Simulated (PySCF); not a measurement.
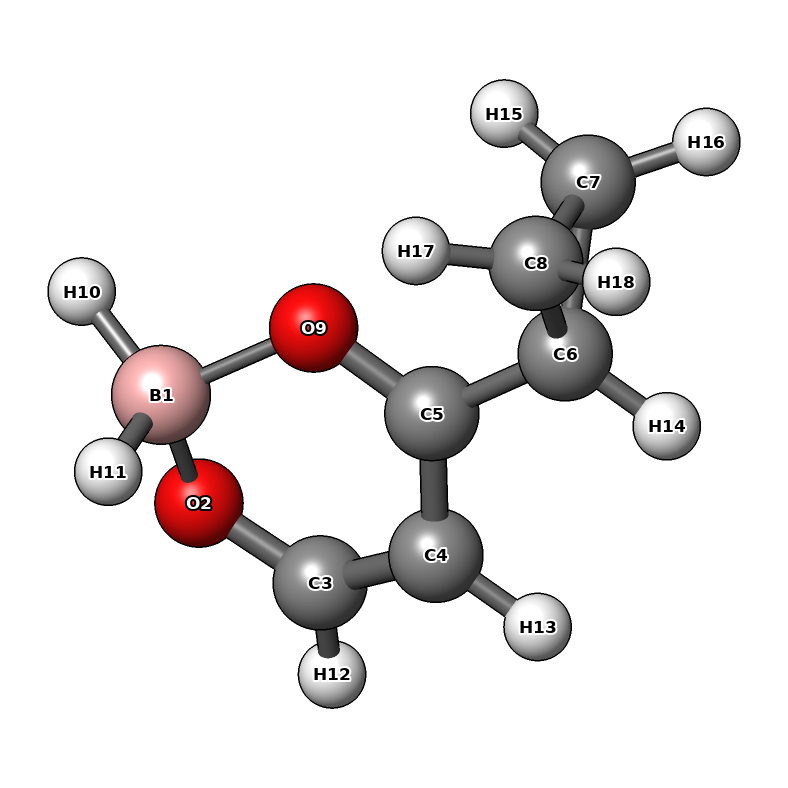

The thickness of each stick grows with its Mayer bond order. The computed structure is the end point of a PBE0-D3(BJ)/def2-SVP optimisation. No frequency run is at hand to confirm it as a minimum. Method: PBE0/pcSseg-1 in acetone (IEF-PCM) (PySCF 2.14.0).

List the Mayer bond orders of B1–O2, B1–O9, O2–C3, C3–C4, C4–C5, C5–C6, C5–O9, C6–C7, C6–C8, C7–C8 (bonds between heavy atoms, one of each equivalent set).

```tsv
bond	Mayer order	length (Å)
B1–O2	0.70	1.525
B1–O9	0.68	1.532
O2–C3	1.34	1.272
C3–C4	1.44	1.388
C4–C5	1.28	1.407
C5–C6	1.01	1.467
C5–O9	1.33	1.277
C6–C7	0.91	1.514
C6–C8	0.90	1.518
C7–C8	0.99	1.480
```

Timing: the PBE0/pcSseg-1 NMR shielding run behind this (18 atoms in its input) took 61 s (wall time) on one thread of Arm Neoverse N1, with a peak memory of 1.1 GiB. The host was shared with other jobs, which can slow a run.
